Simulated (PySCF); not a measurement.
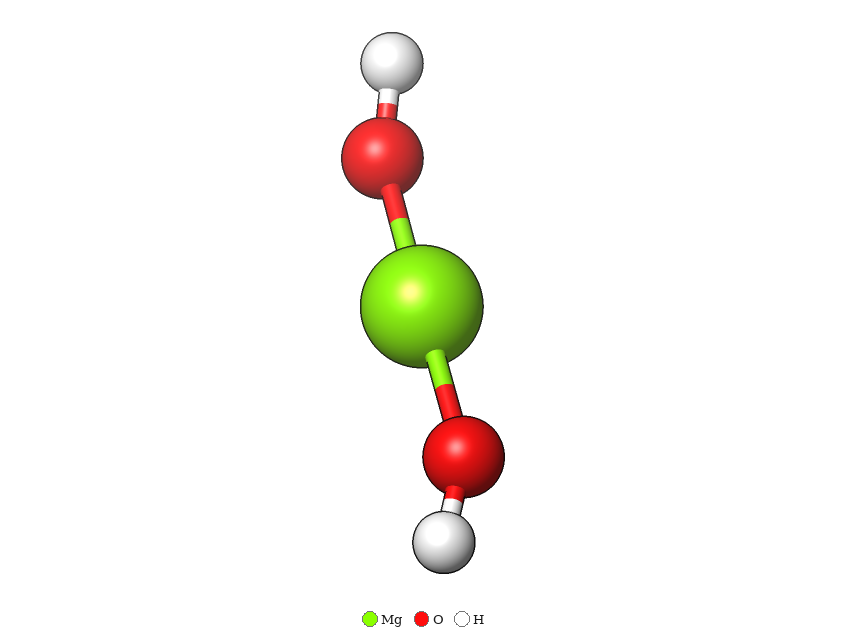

The picture shows a molecular structure as a ball-and-stick model. Every bond is drawn as one stick, whatever its order.

The computed structure is the end point of a PBE0/def2-TZVP optimisation.

Question: Count the atoms of each element.

Answer: H₂MgO₂, 5 atoms: 2 hydrogen, 1 magnesium and 2 oxygen.

Question: How many bonds of each kind are drawn?

Answer: 2 Mg–O, 2 O–H. Sticks follow a distance rule.

The parts below concern this one geometry. Atoms keep their numbers from picture to picture.

**Geometry**

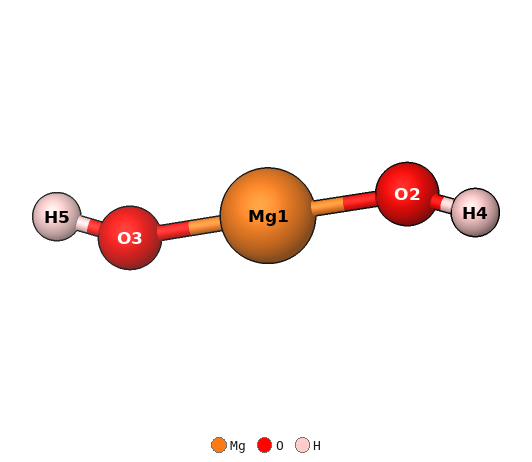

What are the angles O2–Mg1–O3, Mg1–O2–H4?

```
    angle  degrees
O2–Mg1–O3    178.4
Mg1–O2–H4    155.3
```

**Vibrations**

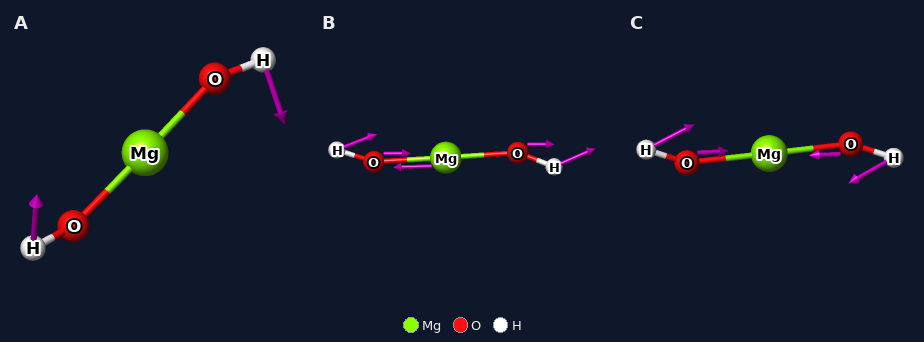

3 normal modes of one molecule or complex, as arrows. Harmonic vibrations computed with RKS-based PBE0, Mg def2-TZVP, O def2-TZVP, H def2-TZVP; non-relativistic; density fitting (PySCF 2.14.0) at a stationary point of the same level.

Question: Match the panels to the wavenumbers 179 cm⁻¹, 617 cm⁻¹, 918 cm⁻¹.

Answer: A: 179 cm⁻¹, H–O–Mg bending
B: 918 cm⁻¹, out-of-phase stretching of 2 Mg–O bonds
C: 617 cm⁻¹

**Charges**

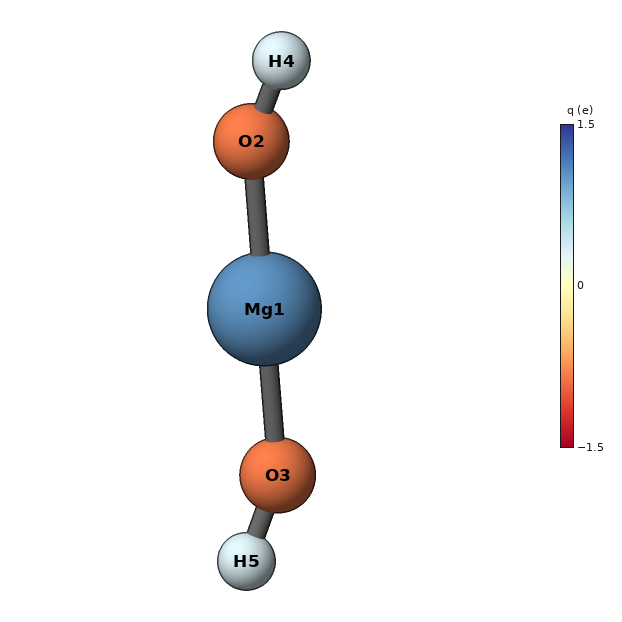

Atoms are coloured by their Mulliken charges. Level of theory: RKS-based PBE0, Mg def2-TZVP, O def2-TZVP, H def2-TZVP; non-relativistic; density fitting (PySCF 2.14.0).

List the Mulliken charges.

```
atom  value (e)
 Mg1       1.03
  O2      −0.83
  O3      −0.83
  H4       0.31
  H5       0.31
```

**Bond orders**

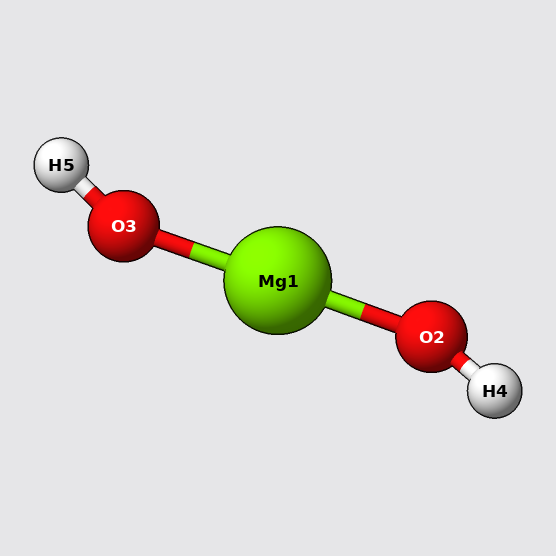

Every bond is drawn as one stick. Computed with PBE0/def2-TZVP (PySCF 2.14.0).

List the Mayer bond orders of Mg1–O2, O2–H4 (one bond of each equivalent set).

| bond | Mayer order | length (Å) |
| --- | --- | --- |
| Mg1–O2 | 0.84 | 1.767 |
| O2–H4 | 0.90 | 0.948 |

Mulliken values depend strongly on the basis set and can even reverse the polarity of a bond.

The PySCF run behind this (5 atoms in its input) took 17 s (wall time) on 4 threads (processor not recorded).
